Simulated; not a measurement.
**Cr: atomic calculation**

- system: atomic chromium (Cr) in the configuration [Ar] 3d4.5 4s1.5 (open shells shared over both j by 2j + 1).
- method: Dirac Kohn-Sham, LDA (Slater exchange, Perdew-Wang correlation), spin-unpolarised, spherical densities, finite nucleus (the in-house radial solver)

**Input file**
```
Z 24
configuration [Ar] 3d4.5 4s1.5
relativity Dirac
functional lda,pw
spin unpolarised
j_filling average
nucleus finite rms 3.6452 fm
c 137.035999084
```

Energies in input and log are in hartree, lengths in bohr (the nuclear radius in fm).

Hardware: 1 CPU thread, shared host.

**Log**
```
1s1/2   1   2.0000        -215.61817943
2s1/2   1   2.0000         -24.52178655
2p1/2   1   2.0000         -20.86798782
2p3/2   1   4.0000         -20.55106428
3s1/2   1   2.0000          -2.76791967
3p1/2   1   2.0000          -1.75456698
3p3/2   1   4.0000          -1.71655987
3d3/2   1   1.8000          -0.16697631
3d5/2   1   2.7000          -0.16389320
4s1/2   1   1.5000          -0.16876064
Etot -1048.5047820831621
Ekin 1060.273389012743
Encl -2504.7141956476803
Eh 442.40805899107477
Exc -46.472034439299605
err 8.750368849012771e-10
it 14
```

**Orbitals**

```csv
orbital,occupation,energy (eV),⟨r⟩ (bohr),outer maximum (bohr)
1s,2,−5867.3,0.06367,0.0417
2s,2,−667.272,0.2937,0.244
2p1/2,2,−567.847,0.2583,0.196
2p3/2,4,−559.223,0.2611,0.198
3s,2,−75.319,0.9015,0.777
3p1/2,2,−47.744,0.9570,0.791
3p3/2,4,−46.710,0.9662,0.798
4s,1.5,−4.592,3.295,2.67
3d3/2,1.8,−4.544,1.403,0.825
3d5/2,2.7,−4.460,1.411,0.827
```

**Slater integrals of the outer shells (hartree)**

```csv
integral,value
"F0(3d5/2,3d5/2)",0.6770
"F2(3d5/2,3d5/2)",0.2976
"F4(3d5/2,3d5/2)",0.1824
"F0(3d5/2,3d3/2)",0.6789
"F2(3d5/2,3d3/2)",0.2985
"F4(3d5/2,3d3/2)",0.1830
"G0(3d5/2,3d3/2)",0.6784
"G2(3d5/2,3d3/2)",0.2984
"G4(3d5/2,3d3/2)",0.1829
"F0(3d5/2,4s1/2)",0.3447
"G2(3d5/2,4s1/2)",0.0543
"F0(3d5/2,3p3/2)",0.7847
"F2(3d5/2,3p3/2)",0.3558
"G1(3d5/2,3p3/2)",0.4411
"G3(3d5/2,3p3/2)",0.2633
"F0(3d3/2,3d3/2)",0.6808
"F2(3d3/2,3d3/2)",0.2994
"F4(3d3/2,3d3/2)",0.1836
"F0(3d3/2,4s1/2)",0.3450
"G2(3d3/2,4s1/2)",0.0538
```

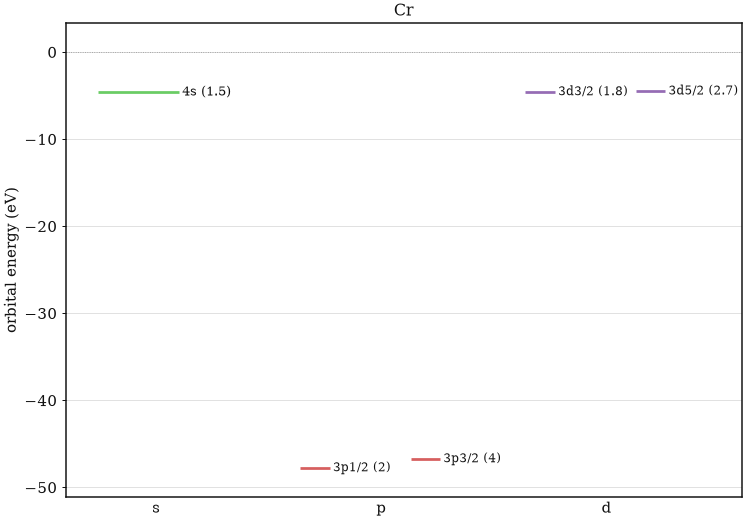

Fig. 1: The outer levels are drawn (occupations in brackets, the lower j at the left of each column). The highest occupied level is 3d5/2 at −4.46 eV. From the top down the occupied levels run 3d5/2 (−4.46 eV), 3d3/2 (−4.54 eV), 4s (−4.59 eV), 3p3/2 (−46.7 eV), 3p1/2 (−47.7 eV). Spin-orbit splittings: 3d 0.0839 eV, 3p 1.03 eV.

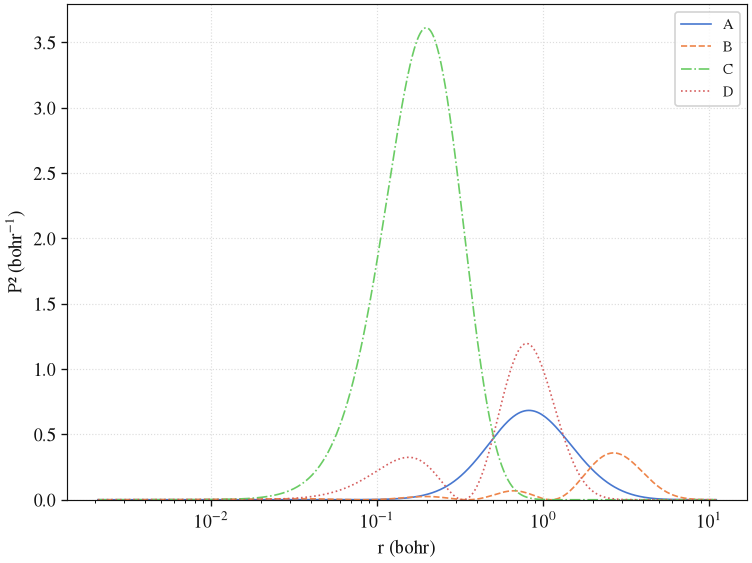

Fig. 2: The radial probability densities P² (large components) of 2p3/2, 3p3/2, 3d3/2 and 4s. A is 3d3/2; B is 4s; C is 2p3/2; D is 3p3/2. 2p3/2: outer maximum at 0.198 bohr, ⟨r⟩ = 0.261 bohr, 0 nodes, eigenvalue −559.2 eV; 3p3/2: outer maximum at 0.798 bohr, ⟨r⟩ = 0.966 bohr, 1 node, eigenvalue −46.7 eV; 3d3/2: outer maximum at 0.825 bohr, ⟨r⟩ = 1.40 bohr, 0 nodes, eigenvalue −4.54 eV; 4s: outer maximum at 2.67 bohr, ⟨r⟩ = 3.30 bohr, 3 nodes, eigenvalue −4.59 eV.

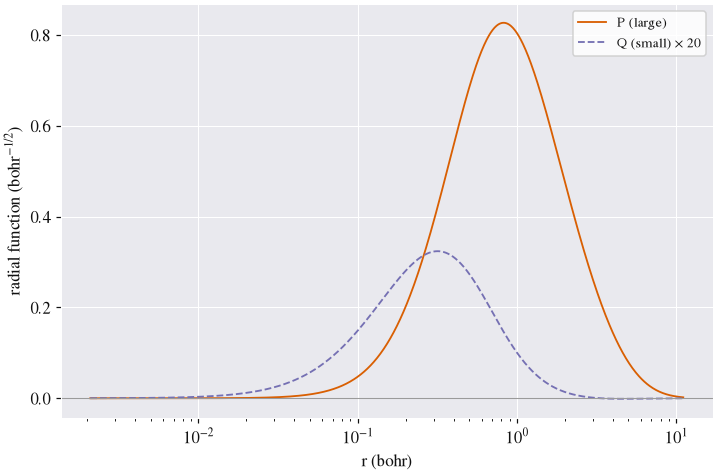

Fig. 3: The large and small radial components of one occupied spinor. It is 3d3/2. The spinor has κ = 2: the large component has l = 2 and 0 radial nodes, the small one has l = 1. The small component carries 0.013 % of the norm; ⟨r⟩ = 1.40 bohr and the eigenvalue is −4.54 eV. The nodes of P give n − l − 1 and its extent picks the shell; Q has as many nodes as P for κ < 0 and one more for κ > 0.

**Key numbers**

| quantity | value |
| --- | --- |
| outcome | converged |
| total energy | −1048.5048 hartree |
| kinetic energy | 1060.2734 hartree |
| electron–nucleus energy | −2504.7142 hartree |
| Hartree energy | 442.408059 hartree |
| exchange–correlation energy | −46.472034 hartree |
| radius at density 0.001 e/bohr³ | 4.56 bohr |
| SCF iterations | 14 |

Time and hardware: the run behind this took 0.1 s on one thread (processor not recorded).
